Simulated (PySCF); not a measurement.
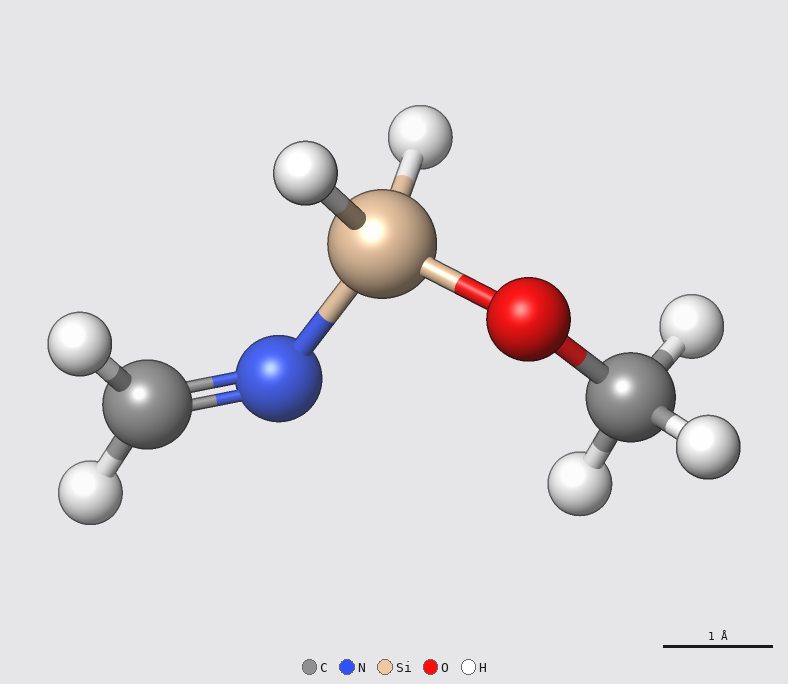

The picture comes from a calculation with PySCF.

A ball-and-stick model of a molecule. Multiple sticks mark multiple bonds (one Kekulé form).

Q: Which formula does it have?

A: C2H7NOSi, 12 atoms: 2 carbon, 7 hydrogen, 1 nitrogen, 1 oxygen and 1 silicon.

Q: Write the SMILES.

A: C=N[SiH2]OC

Q: Which point group does it belong to?

A: C1.

Q: Name functional groups in it.

A: Among them: imine, Si–H bond, Si–O bond, Si–N bond.

Run time: the PBE0-D3(BJ)/def2-SVP geometry optimisation behind this (12 atoms in its input) took 27 s (wall time) on one thread (processor not recorded).
